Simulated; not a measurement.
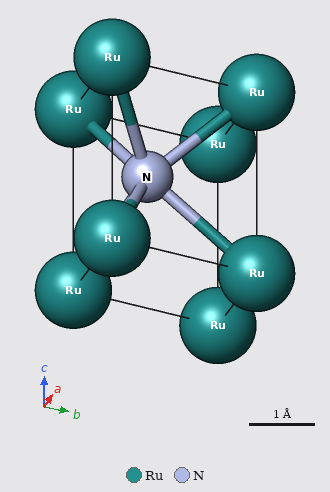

Fig. 1: The structure (ball-and-stick view of the cell of the calculation, seen at an oblique angle).

# RuN: single-point calculation

The run: single-point calculation of RuN (P-6m2, 2 atoms in the cell). Method and program: DFT PBE, scalar-relativistic, plane waves, PAW, spin-polarised.

The structure was made by swapping elements on the sites of another compound; it need not be a known phase. It belongs to a series of runs on one base structure; here: tungsten carbide type (P-6m2, No. 187). Figures and captions count atoms from 1; the log counts them from 0 in places.

**Input**
```yaml
crystal:
  lattice:
    - [2.9915834964, 0.0, 0.0]
    - [-1.4957917482, 2.5907873054, 0.0]
    - [0.0, 0.0, 2.9178367596]
  atoms:
    - { symbol: Ru, position: [0.0, 0.0, 0.0], spin: 1.0 }
    - { symbol: "N", position: [0.6666666667, 0.3333333333, 0.5] }
basis:
  ecutwfc: 420
kpoints:
  mp_grid: { grid: [6, 6, 6] }
hamiltonian:
  xc: pbe
scf:
  occupations: { method: gaussian, width: 0.1 }
  lower_state_search: "off"
output:
  forces: true
  stress: true
  eigenvalues: true
  populations: true
magnetization:
  spin_polarized: true
```

Machine: 1 thread of Arm Neoverse V2, 24 GiB of memory available, shared host.

Launched with:
```bash
dft run input.yaml --threads 1 --pin off --max-ram 2560MiB --backend cpu --events-out ev --progress --plain --runs-dir out
```

**The program's output**
```
Engine: dft, aarch64-unknown-linux-gnu
Pseudopotentials: kind: paw
Pseudopotential: Ru, paw, valence charge 16, recommended cutoff 420 eV (normal), Ru.paw
Pseudopotential: N, paw, valence charge 5, recommended cutoff 420 eV (normal), N.paw
Functional definition: PBE
  parameter kappa = 0.804
  parameter beta = 0.06672455060314922
  exchange = pbe_x(kappa = kappa, mu = beta*pi^2/3)
  correlation = pbe_c(beta = beta)
Crystal: 2 atoms, lattice volume = 22.615 Å³
Basis set: ecut = 420 eV, 405 PW (Γ), exchange–correlation on 40×40×40 points (8 copies of the dense FFT grid, shifted against one another)
Bands: 15, of which v1, the nominal top of the filled ones, is band 11 counted from 1 (10 counted from 0)
Symmetry: 12 space group operations
Space group: P-6m2 (ITA 187), of the structure as read, at distance tolerance 2.8e-5 Å
Magnetic group: BNS 187.209 (UNI 1439), of the structure as read, at distance tolerance 2.8e-5 Å
k-points: 28 of 216 (time reversal used)
Non-local potential: Ru, projectors of the file, l = 0: 3, l = 1: 2, l = 2: 2, l = 3: 1
Non-local potential: N, projectors of the file, l = 0: 2, l = 1: 2, l = 2: 1
PAW form: soft (Blöchl's): semilocal exchange-correlation on the pseudo side does not see the compensation charge
PAW one-centre angular grid: Ru, 590 points (default); XC on 64 Gauss nodes
PAW one-centre angular grid: N, 110 points (default); XC on 64 Gauss nodes
Initial density: superposition of atomic densities (chi_scale 0.1, normalization cell, long waves kept (reshape's long-wave potential 0.00 eV rms))
Starting moments: Σ|m| = 1 μB on 1 of 2 sites
Initial wavefunctions: pseudopotential atomic-orbital guess
Functional: x = pbe(κ = 0.804, μ = 0.2195149727645171), c = pbe(β = 0.06672455060314922)
SCF iter   1: F=—  HF=-6261.139565 eV  |F-HF|=—  |Δ(HF+E_count)|=         —  Δρ=6.56e-2 (↑6.56e-2 ↓4.36e-2)  dr2=3.23e0  dr2_m=6.83e-2  M=0.810 μB ∫|m|=0.810 μB  β_m=0.30  ethr=3.10e-3  ⟨swp⟩=5.0  Hψ=3880  notcnv=0
preconditioner: auto → none  [metal: Δε(μ)=0.011 eV  Ē_g=10.365 eV  σ=0.100 eV  W_gap=0.06  n_scr=8 (ndim 8)  ℏωp=28.2 eV  f_vac=0.000  D(μ)=2.62/eV (n_scr^D=28)  sad-step TF]
SCF iter   2: F=—  HF=-6260.697729 eV  |F-HF|=—  |Δ(HF+E_count)|=   4.42e-1  Δρ=3.13e-2 (↑3.13e-2 ↓2.12e-2)  dr2=3.61e-1  dr2_m=4.06e-2  M=0.767 μB ∫|m|=0.769 μB  β_m=0.30  ethr=3.10e-3  ⟨swp⟩=2.0  Hψ=1508  notcnv=0  defer=9
SCF iter   3: F=—  HF=-6260.646911 eV  |F-HF|=—  |Δ(HF+E_count)|=   5.08e-2  Δρ=1.71e-2 (↑1.71e-2 ↓1.49e-2)  dr2=5.07e-2  dr2_m=2.36e-2  M=0.748 μB ∫|m|=0.752 μB  β_m=0.30  ethr=1.72e-3  ⟨swp⟩=2.0  Hψ=1086  notcnv=0  defer=9
SCF iter   4: F=—  HF=-6260.646048 eV  |F-HF|=—  |Δ(HF+E_count)|=   8.63e-4  Δρ=9.05e-3 (↑9.05e-3 ↓8.96e-3)  dr2=5.62e-3  dr2_m=1.34e-2  M=0.741 μB ∫|m|=0.745 μB  β_m=0.30  ethr=2.41e-4  ⟨swp⟩=2.4  Hψ=1491  notcnv=0  defer=9
SCF iter   5: F=—  HF=-6260.649394 eV  |F-HF|=—  |Δ(HF+E_count)|=   3.35e-3  Δρ=6.78e-3 (↑5.68e-3 ↓6.78e-3)  dr2=9.80e-4  dr2_m=7.91e-3  M=0.735 μB ∫|m|=0.740 μB  β_m=0.30  ethr=2.67e-5  ⟨swp⟩=2.1  Hψ=1403  notcnv=0  defer=8
SCF iter   6: F=—  HF=-6260.651100 eV  |F-HF|=—  |Δ(HF+E_count)|=   1.71e-3  Δρ=4.84e-3 (↑4.84e-3 ↓4.75e-3)  dr2=2.67e-5  dr2_m=4.75e-3  M=0.730 μB ∫|m|=0.736 μB  β_m=0.30  ethr=4.67e-6  ⟨swp⟩=2.2  Hψ=1289  notcnv=0  defer=7
SCF iter   7: F=—  HF=-6260.652200 eV  |F-HF|=—  |Δ(HF+E_count)|=   1.10e-3  Δρ=3.74e-3 (↑3.74e-3 ↓3.72e-3)  dr2=4.95e-6  dr2_m=2.88e-3  M=0.726 μB ∫|m|=0.732 μB  β_m=0.30  ethr=1.27e-7  ⟨swp⟩=2.0  Hψ=1453  notcnv=0  defer=7
Mixer restart at iter 7: flushing history
spin-set hold released at iteration 7 (site moments contracting): the magnetisation degrees of freedom join the quasi-Newton model from the next iteration; the mixer history was flushed
SCF iter   8: F=—  HF=-6260.652855 eV  |F-HF|=—  |Δ(HF+E_count)|=   6.55e-4  Δρ=2.96e-3 (↑2.96e-3 ↓2.87e-3)  dr2=1.72e-6  dr2_m=1.76e-3  M=0.723 μB ∫|m|=0.730 μB  β_m=0.62  ethr=2.36e-8  ⟨swp⟩=2.0  Hψ=1451  notcnv=0  defer=7
SCF iter   9: F=—  HF=-6260.653993 eV  |F-HF|=—  |Δ(HF+E_count)|=   1.14e-3  Δρ=9.61e-4 (↑3.85e-4 ↓9.61e-4)  dr2=4.56e-4  dr2_m=3.12e-5  M=0.713 μB ∫|m|=0.720 μB  β_m=0.49  ethr=8.18e-9  ⟨swp⟩=3.0  Hψ=2055  notcnv=0  defer=7
SCF iter  10: F=—  HF=-6260.653938 eV  |F-HF|=—  |Δ(HF+E_count)|=   5.53e-5  Δρ=4.46e-4 (↑4.46e-4 ↓2.12e-4)  dr2=2.41e-5  dr2_m=2.11e-5  M=0.712 μB ∫|m|=0.719 μB  β_m=0.67  ethr=8.18e-9  ⟨swp⟩=3.1  Hψ=1767  notcnv=0  defer=7
SCF iter  11: F=—  HF=-6260.653961 eV  |F-HF|=—  |Δ(HF+E_count)|=   2.32e-5  Δρ=2.06e-4 (↑2.06e-4 ↓1.61e-4)  dr2=7.45e-7  dr2_m=6.94e-6  M=0.710 μB ∫|m|=0.717 μB  β_m=0.84  ethr=8.18e-9  ⟨swp⟩=2.0  Hψ=1466  notcnv=0  defer=6
SCF iter  12: F=—  HF=-6260.653971 eV  |F-HF|=—  |Δ(HF+E_count)|=   9.81e-6  Δρ=1.19e-4 (↑1.19e-4 ↓1.13e-4)  dr2=4.59e-7  dr2_m=2.59e-6  M=0.706 μB ∫|m|=0.713 μB  β_m=0.92  ethr=3.55e-9  ⟨swp⟩=2.0  Hψ=1442  notcnv=0  defer=6
SCF iter  13: F=—  HF=-6260.653973 eV  |F-HF|=—  |Δ(HF+E_count)|=   2.30e-6  Δρ=1.09e-4 (↑1.09e-4 ↓8.04e-5)  dr2=3.64e-7  dr2_m=1.73e-6  M=0.705 μB ∫|m|=0.711 μB  β_m=0.96  ethr=2.18e-9  ⟨swp⟩=2.0  Hψ=1429  notcnv=0  defer=6
SCF iter  14: F=—  HF=-6260.653978 eV  |F-HF|=—  |Δ(HF+E_count)|=   4.75e-6  Δρ=4.56e-5 (↑4.31e-5 ↓4.56e-5)  dr2=1.61e-7  dr2_m=3.41e-7  M=0.697 μB ∫|m|=0.704 μB  β_m=0.98  ethr=1.73e-9  ⟨swp⟩=2.5  Hψ=1608  notcnv=0  defer=6
iter 15 did not close the SCF: its close was put off for a magnetic moment that had not settled (scf_convergence_deferred on its scf_iter line)
SCF iter  15: F=-6260.653979 eV  HF=-6260.653979 eV  |F-HF|=6.65e-9  |Δ(HF+E_count)|=   7.02e-7  Δρ=1.36e-5 (↑1.36e-5 ↓6.26e-6)  dr2=1.91e-8  dr2_m=1.72e-8  M=0.694 μB ∫|m|=0.700 μB  β_m=0.94  ethr=4.76e-10  ⟨swp⟩=5.5  Hψ=3851  notcnv=0
SCF iter  16: F=-6260.653979 eV  HF=-6260.653979 eV  |F-HF|=8.39e-9  |Δ(HF+E_count)|=   3.76e-8  Δρ=4.96e-6 (↑3.37e-6 ↓4.96e-6)  dr2=1.11e-8  dr2_m=4.65e-10  M=0.693 μB ∫|m|=0.700 μB  ethr=9.08e-11  ⟨swp⟩=2.0  Hψ=3083  notcnv=0
SCF 1 converged in 16 iterations: F = -6260.653979 eV  dr2 = 1.11e-8
  greatest PAW one-centre occupation: 0.999 electrons in one spin orbital (limit 2), on the Ru atom at site 0 (counted from 0), in its partial waves of l = 0
```

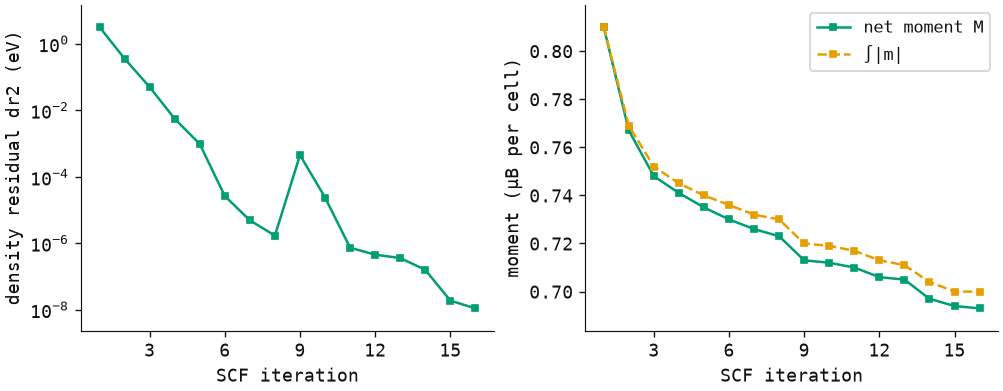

Fig. 2: Convergence of the self-consistent field: density residual dr2 and magnetic moment against the SCF iteration. The residual comes down, with one marked jump up, by a factor of about 250, at step 9. The net moment goes from 0.8 to 0.7 μB per cell.

```
SCF converged after 16 iterations
Magnetization: 0.6928 μB (10.8464 up, 10.1536 down)
Absolute magnetization: 0.6996 μB (∫|ρ↑−ρ↓|, with the PAW one-centre terms)
Spin contamination: 0.0038 ħ² per cell (⟨S²⟩ above its minimum at these occupations)
Per-site moments (μB) at R_I (Å): [(0.5639174028230594, 0.9326180237588119), (0.03993301116985864, 0.9326180237588119)]
Free energy (F): -6260.653979 eV
Harris-Foulkes:  -6260.653979 eV  (|F-HF|=8.39e-9)
Internal energy: -6260.641521 eV  (E = F + TS)
E sigma→0 (E₀):  -6260.647750 eV
Entropy (-TS):   -0.012458 eV (-6.229 meV/atom)
Fermi energy:    17.267200 eV
--- Per-component energies (eV) ---
  E_band       = -115.956639
  E_kinetic    = 634.945129
  E_local      = -1644.716258  (includes V_loc(G=0)·N_el)
  E_nonlocal   = 391.493870
  E_hartree    = 526.519323
  E_xc         = -246.776545
  E_vxc        = -310.474902  (∫ρ·V_xc dr)
  E_paw        = -3587.580792  (= ΣΔE_a)
  E_vpaw       = -240.238740  (= ΣTr[D̂ρ^β])
  E_aug_tail   = -0.000097  (compensation charges beyond the density's cutoff)
  E_ewald      = -2334.526150
  E_smearing   = -0.012458  (= −TS)
  E_closure    = 0.000000  (closes the sum)
  Σ components = -6260.653979   (vs F -6260.653979, Δ=0.00e0)
--- Forces (eV/Å), atoms counted from 1 ---
  atom   1  Ru     0.00000000     0.00000000     0.00000000
  atom   2  N     -0.00000000     0.00000000     0.00000000
  max |Σ_I F_I| component: 5.92e-16 eV/Å
--- Stress (GPa, compression-positive) ---
      -24.210211      -0.000000       0.000000
       -0.000000     -24.210211       0.000000
        0.000000       0.000000     -28.393448
  P = ⅓ Tr σ = -25.6046 GPa (-256.046 kbar)
--- Band table (eV; the first three rows and the last of 56) ---
  k-point 0 ↑: bands = ["-56.3988", "-26.4449", "-26.1767", "-26.1767", "0.5989", "12.3143", "12.4997", "12.4997", "14.6666", "16.3944", "16.3944", "18.2995", "18.2995", "19.6862", "30.5371"]
  k-point 1 ↑: bands = ["-56.3935", "-26.5125", "-26.1710", "-26.1710", "0.9310", "11.6639", "12.6846", "12.6846", "14.7518", "15.6792", "15.6792", "18.5208", "18.5208", "20.6354", "30.9207"]
  k-point 2 ↑: bands = ["-56.3827", "-26.6457", "-26.1596", "-26.1596", "1.7009", "10.0137", "13.0545", "13.0545", "14.8304", "14.8304", "15.8653", "18.3019", "18.3019", "22.4797", "28.3823"]
  k-point 27 ↓: bands = ["-55.8547", "-26.0807", "-25.8643", "-25.8514", "2.4973", "9.9476", "10.9389", "13.3408", "15.2388", "17.4850", "17.7448", "19.4148", "20.7662", "24.8844", "26.0569"]
--- Löwdin populations: 2 sites ---
  site symbol       q [e]    m [muB]
     0     Ru     15.2843     0.6338
     1      N      5.6350     0.0583
  spilling = 0.003842 (of n_electrons = 21.000000)
```

**File populations.tsv**
```
# site	symbol	l	j	q_up	q_dn
# orbitals = lowdin
# n_electrons = 21.000000
# spilling = 0.003842
0	Ru	0_4S	-	0.985470	0.985288
0	Ru	0_5S	-	0.246786	0.242086
0	Ru	1_4P	-	2.996544	2.996503
0	Ru	2_4D	-	3.730266	3.101341
1	N	0_2S	-	0.861657	0.837004
1	N	1_2P	-	1.985006	1.951375
```

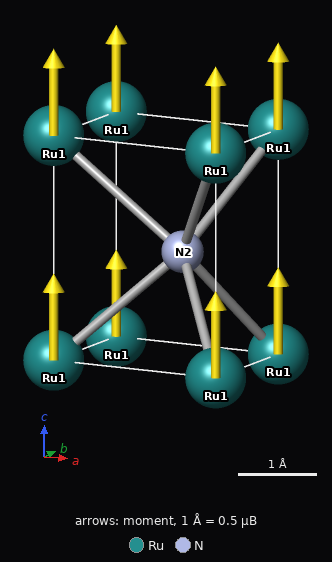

Fig. 3: Magnetic moments of the sites as yellow arrows (ball-and-stick view of the cell of the calculation, seen slightly off an axis; atoms are numbered from 1 in the order of the input); small moments hardly show. The run is collinear, so the axis drawn is arbitrary. Site moments: Ru1 (0.56 μB). They are counted near the atoms and needn't add up to the moment of the cell.

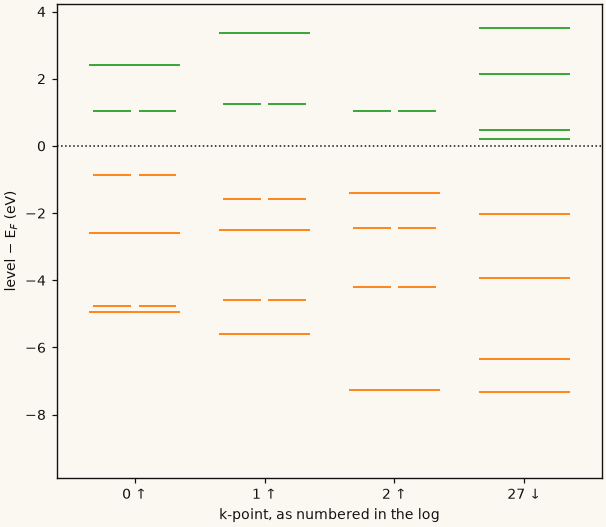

Fig. 4: Kohn–Sham levels near the Fermi level (dotted) at the few k-points that the log prints; levels within 0.02 eV of each other stand side by side. The system is metallic on the full mesh.

**Key numbers**

| quantity | value |
| --- | --- |
| outcome | converged |
| space group (tolerance 0.01 Å) | P-6m2 (187) |
| electrons treated | 21 |
| free energy | −6260.6540 eV |
| Fermi energy | 17.267 eV |
| gap on the k-point mesh | none (metallic) |
| net moment of the cell | 0.69 μB |
| integrated absolute moment | 0.70 μB |
| pressure | −25.60 GPa |
| largest force (length of the vector) | under 0.001 eV/Å |
| wall time | 3.2 s |
| peak memory | 0.27 GiB |

**Notes**

The cell is under a tension of 26 GPa at this level, so it is not at its equilibrium volume.
